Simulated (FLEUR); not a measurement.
# Collinear magnetic orders of Pd/1 ML Co on Pd(111), fcc site, 2 substrate layers with FLEUR, part 3 of 3

Does Pd/1 ML Co on Pd(111), fcc site, 2 substrate layers prefer parallel or opposed moments?

FLEUR MaX-R8.1; PBE; all-electron FLAPW film, Dirac cores, scalar-relativistic bands.

So far, largest spin moment in the muffin-tin sphere (μB): step 2 (start 1: ferro +) 2.10; step 3 (order 2, typed as antiferro q=(0,1/2,0) +-) 2.00.

## 6. Spin–orbit coupling, moments along z

Level of this step: PBE; all-electron FLAPW film, Dirac cores, scalar-relativistic bands with spin-orbit coupling (FLEUR).

Spin–orbit coupling ties the spins to the lattice and lets orbital moments form.

A new self-consistent run of the start ferro +, with the moments along z.

File inp.xml:

```
<?xml version="1.0" encoding="UTF-8" standalone="no"?>
<fleurInput fleurInputVersion="0.39">
   <comment>
      CoPd3
   </comment>
   <calculationSetup>
      <cutoffs Kmax="3.6" Gmax="10.8" GmaxXC="10.8" numbands="145"/>
      <scfLoop itmax="120" minDistance="0.00002" maxIterBroyd="15" imix="Anderson" alpha="0.03" precondParam="0.0" spinf="2.0" sdNocoIR="T"/>
      <coreElectrons ctail="T" frcor="F" kcrel="0" coretail_lmax="0"/>
      <xcFunctional name="pbe" relativisticCorrections="F"/>
      <magnetism jspins="2"/>
      <soc l_soc="T" theta="0.0" phi="0.0" spav="F"/>
      <expertModes spex="0" secvar="F"/>
      <geometryOptimization l_f="F" forcealpha="1.0" forcemix="BFGS" epsdisp="0.00001" epsforce="0.00001"/>
      <ldaU l_linMix="F" mixParam="0.05" spinf="1.0"/>
   </calculationSetup>
   <cell>
      <bzIntegration valenceElectrons="65.0" mode="hist" fermiSmearingEnergy="0.00293995">
         <kPointListSelection listName="default-1"/>
         <xi:include xmlns:xi="http://www.w3.org/2001/XInclude" href="kpts.xml"> </xi:include>
      </bzIntegration>
      <xi:include xmlns:xi="http://www.w3.org/2001/XInclude" href="sym.xml"> </xi:include>
      <filmLattice scale="1.0" dVac="17.67" dTilda="20.17">
         <bravaisMatrixFilm>
            <row-1>    5.2019755482385133    -0.0000004337677346</row-1>
            <row-2>   -2.6009873984606005     4.5050431915226197</row-2>
         </bravaisMatrixFilm>
         <vacuumEnergyParameters vacuum="1" spinUp="-.25" spinDown="-.25"/>
         <vacuumEnergyParameters vacuum="2" spinUp="-.25" spinDown="-.25"/>
      </filmLattice>
   </cell>
   <atomSpecies>
      <species name="Palladium (Pd)" element="Pd" atomicNumber="46">
         <mtSphere radius="2.36" gridPoints="781" logIncrement="0.016"/>
         <atomicCutoffs lmax="8" lnonsphr="6"/>
         <electronConfig flipSpins="F">
            <coreConfig>(1s1/2) (2s1/2) (2p1/2) (2p3/2) (3s1/2) (3p1/2) (3p3/2) (4s1/2) (3d3/2) (3d5/2)</coreConfig>
            <valenceConfig>(4p1/2) (4p3/2) (5s1/2) (4d3/2) (4d5/2)</valenceConfig>
            <stateOccupation state="(5s1/2)" spinUp="0.500000" spinDown="0.500000"/>
            <stateOccupation state="(4d3/2)" spinUp="1.800000" spinDown="1.800000"/>
            <stateOccupation state="(4d5/2)" spinUp="2.700000" spinDown="2.700000"/>
         </electronConfig>
         <energyParameters s="5" p="5" d="4" f="4"/>
         <lo type="SCLO" l="1" n="4" eDeriv="0"/>
      </species>
      <species name="Cobalt (Co2.000" element="Co" atomicNumber="27">
         <mtSphere radius="2.36" gridPoints="781" logIncrement="0.016"/>
         <atomicCutoffs lmax="8" lnonsphr="6"/>
         <electronConfig flipSpins="F">
            <coreConfig>(1s1/2) (2s1/2) (2p1/2) (2p3/2)</coreConfig>
            <valenceConfig>(3s1/2) (3p1/2) (3p3/2) (4s1/2) (3d3/2) (3d5/2)</valenceConfig>
            <stateOccupation state="(3d3/2)" spinUp="1.5" spinDown="1.3"/>
            <stateOccupation state="(3d5/2)" spinUp="3.0" spinDown="1.2"/>
         </electronConfig>
         <energyParameters s="4" p="4" d="3" f="4"/>
         <lo type="SCLO" l="0" n="3" eDeriv="0"/>
         <lo type="SCLO" l="1" n="3" eDeriv="0"/>
      </species>
   </atomSpecies>
   <atomGroups>
      <atomGroup species="Palladium (Pd)">
         <filmPos label="                   1">.0000000000 .0000000000 -6.0749824538</filmPos>
         <force calculate="T" relaxXYZ="TTT"/>
      </atomGroup>
      <atomGroup species="Palladium (Pd)">
         <filmPos label="                   2">-1.000/3.000 1.000/3.000 -1.8275753021</filmPos>
         <force calculate="T" relaxXYZ="TTT"/>
      </atomGroup>
      <atomGroup species="Cobalt (Co2.000">
         <filmPos label="                   3">1.000/3.000 -1.000/3.000 2.1236842728</filmPos>
         <force calculate="T" relaxXYZ="TTT"/>
      </atomGroup>
      <atomGroup species="Palladium (Pd)">
         <filmPos label="                   4">.0000000000 .0000000000 6.0749824538</filmPos>
         <force calculate="T" relaxXYZ="TTT"/>
      </atomGroup>
   </atomGroups>
   <output dos="F" band="F" slice="F">
      <bandDOS minEnergy="-.5*Htr" maxEnergy="0.5*Htr" sigma="0.015" storeEVData="T"/>
      <plotting iplot="0" polar="F">
         <plot TwoD="T" vec1="  1.0  0.0  0.0" vec2="  0.0  1.0  0.0" vec3="  0.0  0.0  1.0" zero="  0.0  0.0 -0.5" file="plot"/>
      </plotting>
      <moessbauerParams electricFieldGradient="F" isomerShift="F" coreHyperfine="F" valenceHyperfine="F"/>
   </output>
</fleurInput>
```

File crystal.txt:

```
CoPd3
&input film=T cartesian=F /
2.75276691184  -0.00000022954  0.00000000000
-1.37638325713  2.38396619112  0.00000000000
0.00000000000  0.00000000000  1.00000000000
1.8897261246
1.0 1.0 1.0

4
46 0.00000000000  0.00000000000  -6.07498245382
46 0.66666666667  0.33333333333  -1.82757530206
27 0.33333333333  0.66666666667  2.12368427282 : 2.000
46 0.00000000000  0.00000000000  6.07498245382

&soc 0.0000000 0.0000000 /
&kpt div1=12 div2=12 div3=1 gamma=T /
```

Command:

```
OMP_NUM_THREADS=1 inpgen -f crystal.txt > inpgen.log  # inp.xml is then edited as shown
OMP_NUM_THREADS=1 mpirun -n 4 fleur_MPI > fleur.log
```

Log:

```text
[banner, memory and clock lines left out]
Welcome to FLEUR        (www.flapw.de)
      MaX-Release 8.1          (www.max-centre.eu)

 ========== k-point set info ==========
 Selected k-point list: default-1
 k-point list type: mesh
 0 x 0 x 0
 Number of k points: 52

 [... set-up left out ...]
 Iteration:     1   Distance:      47.01910270 me/bohr^3
 Iteration:     2   Distance:      37.83496604 me/bohr^3
 Iteration:     3   Distance:      39.04485308 me/bohr^3
 Iteration:     4   Distance:      30.73527712 me/bohr^3
 Iteration:     5   Distance:      11.47764486 me/bohr^3
 Iteration:     6   Distance:      12.75752990 me/bohr^3
 Iteration:     7   Distance:      10.47178548 me/bohr^3
 Iteration:     8   Distance:      11.24532262 me/bohr^3
 Iteration:     9   Distance:      13.72535920 me/bohr^3
 Iteration:    10   Distance:       5.76812303 me/bohr^3
[... 33 iterations left out ...]
 Iteration:    44   Distance:       0.00053901 me/bohr^3
 Iteration:    45   Distance:       0.00045393 me/bohr^3
 Iteration:    46   Distance:       0.00018427 me/bohr^3
 Iteration:    47   Distance:       0.00019112 me/bohr^3
 Iteration:    48   Distance:       0.00009851 me/bohr^3
 Iteration:    49   Distance:       0.00014388 me/bohr^3
 Iteration:    50   Distance:       0.00002985 me/bohr^3
 Iteration:    51   Distance:       0.00004677 me/bohr^3
 Iteration:    52   Distance:       0.00003614 me/bohr^3
 Iteration:    53   Distance:       0.00000747 me/bohr^3

 ********************************************************************
 Run finished successfully
 Stop message:
   all done
 ********************************************************************

--- out.xml (last complete iteration) ---
<iteration numberForCurrentRun="   53" overallNumber="   53">
         [... left out ...]
         <bandgap value="0.0000000000" units="eV"/>
         <sumValenceSingleParticleEnergies value="-67.8504031016" units="Htr"/>
         <FermiEnergy value="-0.1754061307" units="Htr"/>
         [... left out ...]
         <magneticMomentsInMTSpheres units="muBohr">
            <globalMagMoment atomType="1" vec="0.00000   0.00000   0.16535"/>
            <globalMagMoment atomType="2" vec="0.00000   0.00000   0.33221"/>
            <globalMagMoment atomType="3" vec="0.00000   0.00000   2.09734"/>
            <globalMagMoment atomType="4" vec="0.00000   0.00000   0.28507"/>
         </magneticMomentsInMTSpheres>
         <orbitalMomentsInMTSpheres units="muBohr">
            <globalMagMoment atomType="1" vec="0.00000   0.00000   0.01896"/>
            <globalMagMoment atomType="2" vec="0.00000   0.00000   0.03647"/>
            <globalMagMoment atomType="3" vec="0.00000   0.00000   0.12710"/>
            <globalMagMoment atomType="4" vec="0.00000   0.00000   0.02670"/>
         </orbitalMomentsInMTSpheres>
         [... left out ...]
         <totalEnergy value="   -16534.5905633007" units="Htr">
            <sumOfEigenvalues value="    -9928.5202378457">
               <coreElectrons value="-9860.6698347441"/>
               <valenceElectrons value="-67.8504031016"/>
            </sumOfEigenvalues>
         [... left out ...]
            <freeEnergy value="-16534.5942494923"/>
            <extrapolationTo0K value="-16534.5924063965"/>
         </totalEnergy>
         <densityConvergence units="me/bohr^3">
            <chargeDensity spin="1" distance="0.0000031049"/>
            <chargeDensity spin="2" distance="0.0000063019"/>
            <overallChargeDensity distance="0.0000065511"/>
            <spinDensity distance="0.0000074693"/>
         </densityConvergence>
      </iteration>
```

Elapsed: 7 min, on 4 MPI ranks of Intel Xeon Platinum 8488C (Sapphire Rapids), shared host; peak memory 0.65 GiB; 28 min of CPU time.

Spin moment in the muffin-tin sphere by atom:

```csv
atom,spin moment in the muffin-tin sphere (μB)
Pd1,0.17
Pd2,0.33
Co3,2.10
Pd4,0.29
```

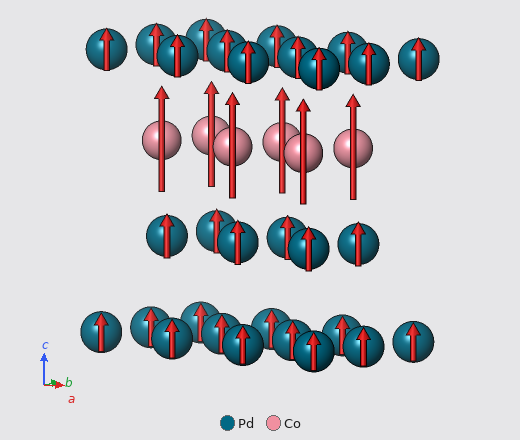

Spin moment in the muffin-tin sphere as arrows, the longest 2.10 μB. Up and down stand for the sign. Arrows give size and sign along the axis of quantisation, drawn up and down the page. Each arrow also spans its atom, so small moments look longer than they are. 3×2×1 cells are drawn. Some periodic images of atoms are drawn too.

Numbers from this step:

```
free energy                                                       : -449929.2305 eV
program's band gap on this mesh (in a metal only a level spacing) : 0 eV
magnetization                                                     : 2.812 μB
final state                                                       : ferromagnetic
orbital moment along the spin                                     : 0.1271 μB
```

Orbital moment in the sphere, along the spin axis by atom:

```csv
atom,"orbital moment in the sphere, along the spin axis (μB)"
Pd1,0.019
Pd2,0.036
Co3,0.127
Pd4,0.027
```

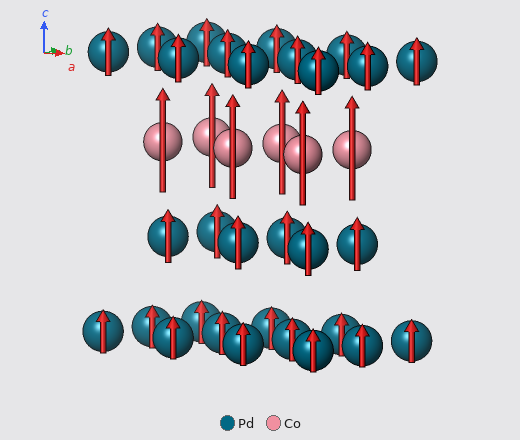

Orbital moment in the sphere, along the spin axis as arrows, the longest 0.127 μB. Up and down stand for the sign. Arrows give size and sign along the axis of quantisation, drawn up and down the page. Each arrow also spans its atom, so small moments look longer than they are. 3×2×1 cells are drawn. Some periodic images of atoms are drawn too.

## 7. Outcome

```json
{
 "lowest state found": "ferromagnetic (typed ferro +)",
 "largest site spin moment": "2.10 μB",
 "next finished state": "antiferromagnetic, 210 meV a seeded atom higher",
 "energy gained by spin polarisation": "575 meV a seeded atom",
 "orbital moment on the atom of largest spin, along its spin (spin–orbit run)": "0.127 μB"
}
```

**Reading.** The lowest state found is ferromagnetic, reached from the start ferro +, with moments up to 2.10 μB. The next finished state costs 210 meV a seeded atom. The orbital moment is parallel to the spin, as Hund's third rule has it for a shell over half filled. This is the lowest of 3 finished starts, no proof of the ground state. A substrate of 2 unrelaxed layers is a model; thickness and relaxation can move these numbers.

[Logs and program files are shortened in this print: banners, set-up blocks, solver, clock and traceback lines can be left out without a mark of their own.]

[Logs are printed without paths, hosts, clocks, repeated set-up lines and the standing remarks that a program may print on its own settings, such as how far it seeks lower states.]

[Hosts, paths, dates, database ids (printed as entryN), source tags and the programs' standing remarks are cut or masked in the printed files.]

[Where a cell is said to come from a database of computed structures, the database is the Materials Project.]
